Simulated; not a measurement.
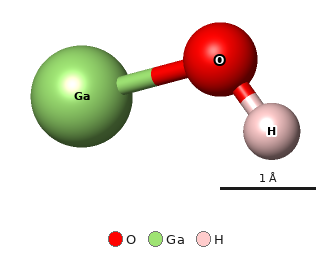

**Figure 1.** The structure as given in the input (ball-and-stick view, seen at a tilt). Sticks mark near contacts. Bond lengths as drawn: Ga–O 1.80 Å and H–O 0.96 Å.

Geometry relaxation of GaHO

System: GaHO.
Method: PBE0/def2-SVP, RKS.

Figures and captions count atoms from 1; the log counts them from 0 in places.

Input
```yaml
basis:
  gaussian:
    orbitals: def2-SVP
crystal:
  periodic: [false, false, false]
  atoms:
    - {symbol: O, position_ang: [-0.370600, 0.021600, -1.274400]}
    - {symbol: Ga, position_ang: [-0.311700, -0.753800, 0.353600]}
    - {symbol: H, position_ang: [-0.867400, -0.464600, -1.936500]}
relax: {}
hamiltonian:
  xc: {name: PBE0}
```

Run as:
```bash
dft run job.yaml --threads 1 --pin off --max-ram 3480MiB --events-out events.jsonl --progress --plain --runs-dir runs
```

The program's output
```
The last accepted step is kept in runs//last_step.txt (removed where the run ends without a failure and the disk answers)
Functional definition: PBE0
  name "PBE0"
  parameter a = 0.25
  parameter kappa = 0.804
  parameter beta = 0.06672455060314922
  exchange = (1 - a)*pbe_x(kappa = kappa, mu = beta*pi^2/3) + a*exact_x
  correlation = pbe_c(beta = beta)
529 factors; integrals over basis functions are off by at most 2.4e-4 eV
mean field evaluation 1: about -54419.0256 eV, gradient 5.5e1 eV
mean field evaluation 2: about -54358.4189 eV, gradient 1.6e2 eV
mean field evaluation 4: about -54424.5343 eV, gradient 4.0e0 eV
mean field evaluation 8: about -54424.5665 eV, gradient 3.2e-2 eV
mean field evaluation 16: about -54424.5665 eV, gradient 3.6e-6 eV
mean field -54424.56653136 eV, -2000.0659297312 hartree, gradient 3.6e-6 eV, S^2 0.000000; 0 other end points of the search recorded, 0 dependent functions left out
the calculation of the forces begins
reference -54424.56655206 eV, -2000.0659304922 hartree; 20, 20 occupied and 31, 31 virtual orbitals, 529 factors
relax step   1: F+E_penalty+E_count = -54424.56653136 eV  Δ(F+E_penalty+E_count) = +0.000e0 eV  max|allowed force component| = 3.627e-1 eV/Å  Δτ_max = 0.0000 Å  (27 SCF iters, accepted)
these checks for a lower state are left out or cut short: starts, cluster_reference, orbital_swaps, neighbouring_geometries, increment
529 factors; integrals over basis functions are off by at most 2.4e-4 eV
mean field -54424.57518011 eV, -2000.0662475671 hartree, gradient 5.9e-5 eV, S^2 0.000000; 0 other end points of the search recorded, 0 dependent functions left out
the calculation of the forces begins
reference -54424.57520088 eV, -2000.0662483304 hartree; 20, 20 occupied and 31, 31 virtual orbitals, 529 factors
relax step   2: F+E_penalty+E_count = -54424.57518011 eV  Δ(F+E_penalty+E_count) = -8.649e-3 eV  max|allowed force component| = 1.643e-1 eV/Å  Δτ_max = 0.0182 Å  (25 SCF iters, accepted)
these checks for a lower state are left out or cut short: starts, cluster_reference, orbital_swaps, neighbouring_geometries, increment
529 factors; integrals over basis functions are off by at most 2.4e-4 eV
mean field -54424.58843956 eV, -2000.0667348429 hartree, gradient 1.8e-5 eV, S^2 0.000000; 0 other end points of the search recorded, 0 dependent functions left out
the calculation of the forces begins
reference -54424.58846048 eV, -2000.0667356117 hartree; 20, 20 occupied and 31, 31 virtual orbitals, 529 factors
relax step   3: F+E_penalty+E_count = -54424.58843956 eV  Δ(F+E_penalty+E_count) = -1.326e-2 eV  max|allowed force component| = 3.296e-1 eV/Å  Δτ_max = 0.0570 Å  (29 SCF iters, accepted)
these checks for a lower state are left out or cut short: starts, cluster_reference, orbital_swaps, neighbouring_geometries, increment
529 factors; integrals over basis functions are off by at most 2.4e-4 eV
mean field evaluation 32: about -54424.5838 eV, gradient 1.5e-1 eV
mean field -54424.58935640 eV, -2000.0667685360 hartree, gradient 1.6e-5 eV, S^2 0.000000; 0 other end points of the search recorded, 0 dependent functions left out
the calculation of the forces begins
reference -54424.58937729 eV, -2000.0667693039 hartree; 20, 20 occupied and 31, 31 virtual orbitals, 529 factors
relax step   4: F+E_penalty+E_count = -54424.58935640 eV  Δ(F+E_penalty+E_count) = -9.168e-4 eV  max|allowed force component| = 5.608e-1 eV/Å  Δτ_max = 0.0750 Å  (29 SCF iters, accepted)
these checks for a lower state are left out or cut short: starts, cluster_reference, orbital_swaps, neighbouring_geometries, increment
529 factors; integrals over basis functions are off by at most 2.5e-4 eV
mean field -54424.59691567 eV, -2000.0670463341 hartree, gradient 6.9e-5 eV, S^2 0.000000; 0 other end points of the search recorded, 0 dependent functions left out
the calculation of the forces begins
reference -54424.59693666 eV, -2000.0670471054 hartree; 20, 20 occupied and 31, 31 virtual orbitals, 529 factors
relax step   5: F+E_penalty+E_count = -54424.59691567 eV  Δ(F+E_penalty+E_count) = -7.559e-3 eV  max|allowed force component| = 8.546e-2 eV/Å  Δτ_max = 0.0272 Å  (26 SCF iters, accepted)
these checks for a lower state are left out or cut short: starts, cluster_reference, orbital_swaps, neighbouring_geometries, increment
529 factors; integrals over basis functions are off by at most 2.4e-4 eV
mean field -54424.59736069 eV, -2000.0670626883 hartree, gradient 6.8e-5 eV, S^2 0.000000; 0 other end points of the search recorded, 0 dependent functions left out
the calculation of the forces begins
reference -54424.59738167 eV, -2000.0670634593 hartree; 20, 20 occupied and 31, 31 virtual orbitals, 529 factors
relax step   6: F+E_penalty+E_count = -54424.59736069 eV  Δ(F+E_penalty+E_count) = -4.450e-4 eV  max|allowed force component| = 2.371e-2 eV/Å  Δτ_max = 0.0086 Å  (27 SCF iters, accepted)
these checks for a lower state are left out or cut short: starts, cluster_reference, orbital_swaps, neighbouring_geometries, increment
529 factors; integrals over basis functions are off by at most 2.4e-4 eV
mean field -54424.59747815 eV, -2000.0670670051 hartree, gradient 6.5e-5 eV, S^2 0.000000; 0 other end points of the search recorded, 0 dependent functions left out
the calculation of the forces begins
reference -54424.59749912 eV, -2000.0670677757 hartree; 20, 20 occupied and 31, 31 virtual orbitals, 529 factors
relax step   7: F+E_penalty+E_count = -54424.59747815 eV  Δ(F+E_penalty+E_count) = -1.175e-4 eV  max|allowed force component| = 2.272e-3 eV/Å  Δτ_max = 0.0093 Å  (26 SCF iters, accepted)
529 factors; integrals over basis functions are off by at most 2.4e-4 eV
mean field evaluation 64: about -54424.5926 eV, gradient 2.5e-1 eV
```

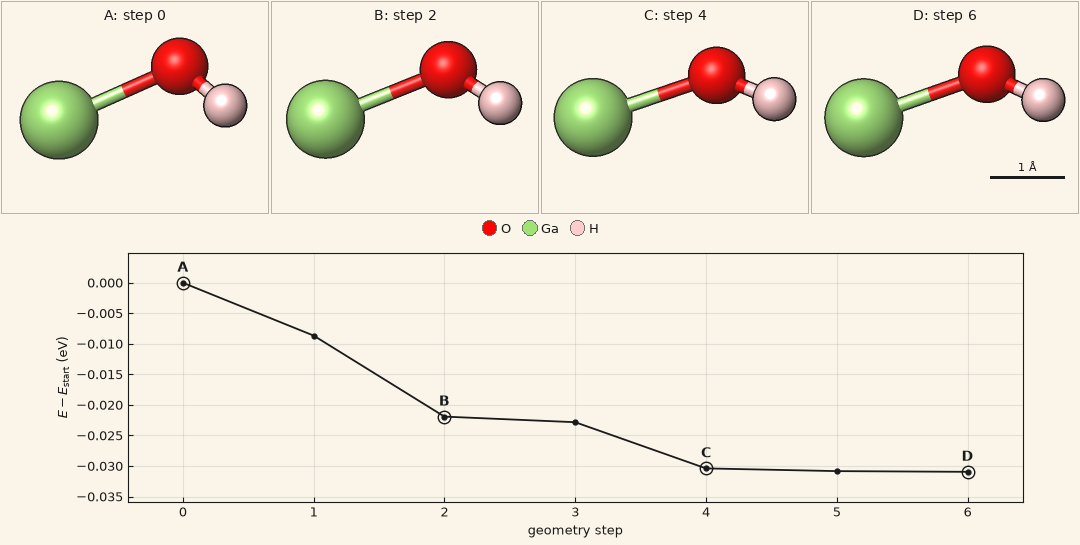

**Figure 2.** Frames of the relaxation (ball-and-stick view, seen at a tilt) above the curves, on which the letters mark them (the first geometry is step 0 here and step 1 in the log).

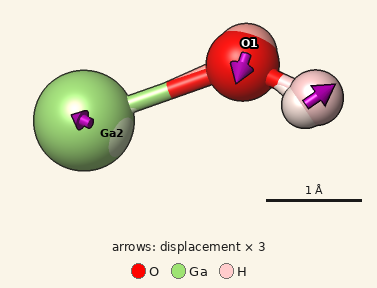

**Figure 3.** Start (faint) and end (solid) with the displacements as pink arrows, magnified 3 times (ball-and-stick view, seen at a tilt). The two geometries are laid on each other by the best rigid fit. The atom that moves furthest after the best rigid fit is H3 (0.13 Å). Largest moves by element: H 0.13 Å, O 0.12 Å, Ga 0.09 Å. Among the contacts that change: O1–Ga2 1.804 → 1.797 Å. Among the angles that change: Ga2–O1–H3 114.9° → 134.6°. After 6 geometry steps the energy has fallen by 0.031 eV. Largest force component: 0.36 eV/Å at the start, 0.0023 eV/Å at the end. (Atoms are counted from 1 in the order of the input.)

```
mean field -54424.59747815 eV, -2000.0670670051 hartree, gradient 6.5e-5 eV, S^2 0.000000; 1 other end points of the search recorded, 0 dependent functions left out
the calculation of the forces begins
reference -54424.59749912 eV, -2000.0670677757 hartree; 20, 20 occupied and 31, 31 virtual orbitals, 529 factors
Total energy: -54424.59749912 eV, -2000.0670677757 hartree
Atom 0 at    -0.422662    -0.084003    -1.242130 Å, force     0.001420     0.001185     0.002272 eV/Å
Atom 1 at    -0.271154    -0.725720     0.429215 Å, force    -0.000351     0.000061    -0.001220 eV/Å
Atom 2 at    -0.855884    -0.387077    -2.044385 Å, force    -0.001069    -0.001247    -0.001052 eV/Å
Dipole moment:    -0.155391    -0.204959    -0.108729 e Å
```

Trajectory as extended XYZ (Å, eV, eV/Å), 7 frames, from step=1 to step=7
```
3
Properties=species:S:1:pos:R:3:forces:R:3 step=1 energy=-54424.56653
O    -0.3706    0.0216   -1.2744    0.0297   0.0021   0.0899
Ga   -0.3117   -0.7538    0.3536    0.0771  -0.0160   0.2728
H    -0.8674   -0.4646   -1.9365   -0.1068   0.0139  -0.3627
3
Properties=species:S:1:pos:R:3:forces:R:3 step=2 energy=-54424.57518
O    -0.3746    0.0132   -1.2714   -0.0875  -0.1643   0.0298
Ga   -0.3066   -0.7525    0.3673    0.0575   0.0410   0.1049
H    -0.8685   -0.4575   -1.9532    0.0300   0.1233  -0.1347
3
Properties=species:S:1:pos:R:3:forces:R:3 step=3 energy=-54424.58844
O    -0.3925   -0.0234   -1.2596   -0.2169  -0.3296  -0.0708
Ga   -0.2897   -0.7442    0.4050    0.0060   0.1154  -0.1959
H    -0.8675   -0.4292   -2.0027    0.2109   0.2142   0.2666
3
Properties=species:S:1:pos:R:3:forces:R:3 step=4 energy=-54424.58936
O    -0.4242   -0.0882   -1.2392    0.2358   0.3317   0.1265
Ga   -0.2737   -0.7220    0.4143    0.0483  -0.1517   0.4344
H    -0.8518   -0.3866   -2.0324   -0.2841  -0.1801  -0.5608
3
Properties=species:S:1:pos:R:3:forces:R:3 step=5 energy=-54424.59692
O    -0.4307   -0.0992   -1.2394   -0.0034  -0.0217   0.0295
Ga   -0.2656   -0.7218    0.4394   -0.0140   0.0222  -0.0855
H    -0.8534   -0.3759   -2.0573    0.0174  -0.0005   0.0560
3
Properties=species:S:1:pos:R:3:forces:R:3 step=6 energy=-54424.59736
O    -0.4268   -0.0921   -1.2401   -0.0039   0.0015  -0.0151
Ga   -0.2684   -0.7234    0.4335   -0.0034  -0.0011  -0.0086
H    -0.8545   -0.3813   -2.0507    0.0072  -0.0005   0.0237
3
Properties=species:S:1:pos:R:3:forces:R:3 step=7 energy=-54424.59748
O    -0.4227   -0.0840   -1.2421    0.0014   0.0012   0.0023
Ga   -0.2712   -0.7257    0.4292   -0.0004   0.0001  -0.0012
H    -0.8559   -0.3871   -2.0444   -0.0011  -0.0012  -0.0011
```

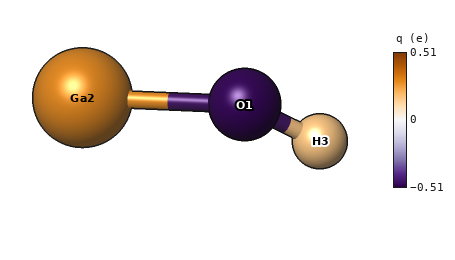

**Figure 4.** Mulliken charges, as the colour of each atom (ball-and-stick view, seen at an oblique angle; atoms are numbered from 1 in the order of the input). By element: O −0.49, Ga +0.31 and H +0.17 e.

Summary

```tsv
quantity	value
outcome	converged
total energy	−2000.067068 hartree
basis functions	51
largest force	0.003 eV/Å
SCF solution under orbital rotations	stable
dipole moment	1.34 D
hardware	1 thread of Arm Neoverse N1, 24 GiB of memory available, shared host
wall time	15 s
peak memory	0.1 GiB
```
